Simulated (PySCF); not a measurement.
## Electronic structure of AlF3H3P in real space

Input file:

```
{"job": {"kind": "inter", "xc": "wB97M-D3(BJ)", "basis": "def2-TZVPD", "pairs": false}, "charge": 0, "multiplicity": 1, "parts": [{"atoms": "0-3", "charge": 0, "multiplicity": 1}, {"atoms": "4-7", "charge": 0, "multiplicity": 1}]}
F      0.450197     0.552798    -1.647011
Al     0.041746    -0.434214    -0.353798
F     -1.589079    -0.677824    -0.052086
F      1.085805    -0.473573     0.957975
P      0.625620    -2.614563    -1.378567
H      1.900737    -2.712776    -1.981818
H      0.648923    -3.757692    -0.546725
H     -0.190399    -3.084212    -2.433758
```

Command:

```sh
OMP_NUM_THREADS=1 python cluster_run.py task.json out
```

Geometry: PBE0-D3(BJ)/def2-SVPD.

The calculation used wB97M-D3(BJ)/def2-TZVPD, SCF density, gas phase in PySCF.

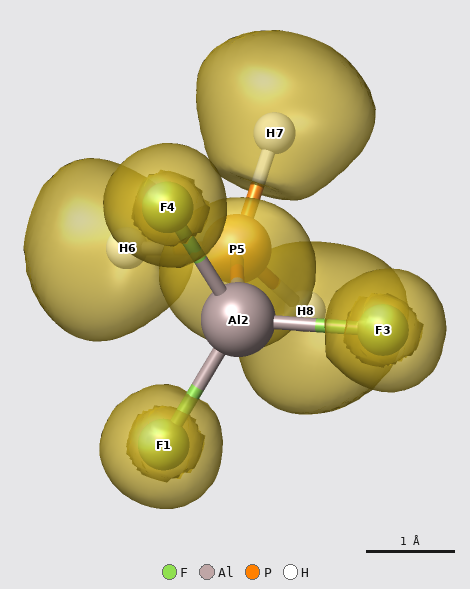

Figure 1. Isosurface of the ELF at 0.8 (yellow), seen at an oblique angle. Only the valence region is drawn (cores and ρ < 0.01 e/Å³ removed).

> Identify the bonds, lone pairs and shells in this picture.

The ELF exceeds this value in one region between bonded Al–P atoms (shared pairs), three regions around hydrogen nuclei and three regions wrapped around F (the valence shell of each).


Al–F (1.68 Å): the ELF peaks at about 0.85 in the valence shell of F, 0.6 Å from its nucleus, and is about 0.40 at the midpoint. Al–P (2.48 Å): the ELF peaks at about 1 between the atoms (a covalent bond).

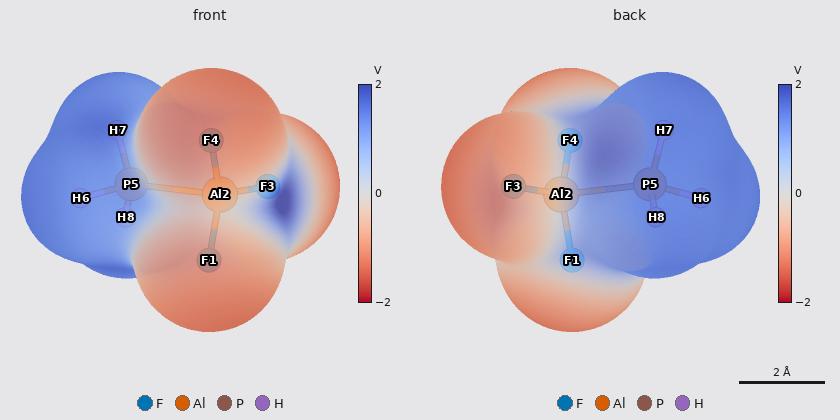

Figure 2. The molecular electrostatic potential painted on the density surface at 0.001 e/bohr³, seen from the front and from behind; the colour scale runs from red (negative) to blue (positive).

> Where is the surface potential most negative and most positive?

The most negative region (about −1.3 V) lies over F1, F3 and F4, the most positive (about +1.9 V) over Al2.

> How polar is the molecule by this calculation?

Its dipole moment is 5.68 D.

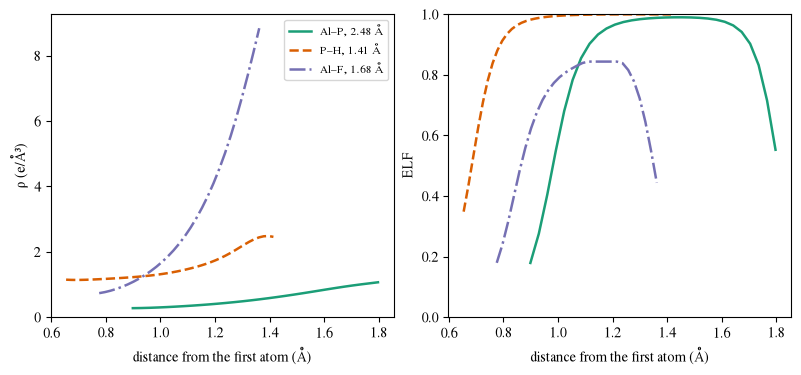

Figure 3. Total electron density and electron localisation function along straight lines between neighbouring atoms. The curves leave out the atomic cores.

> What can be read from the curves?

Al–P (2.48 Å): ρ at the midpoint is about 0.43 e/Å³; the ELF peaks at about 1 between the atoms: a covalent bond.
P–H (1.41 Å): ρ is about 1.1 e/Å³ halfway; the ELF climbs to about 1 towards the hydrogen, as it does in any bond to H.
Al–F (1.68 Å): the density is about 0.86 e/Å³ at the midpoint; the ELF peaks at about 0.85 in the valence shell of F, 0.6 Å from its nucleus, and is about 0.40 at the midpoint.

The PySCF run behind this (8 atoms in its input) needed 61 s (wall time) on one thread of Arm Neoverse V2, with a peak memory of 0.69 GiB. The host was shared with other jobs, which can slow a run.
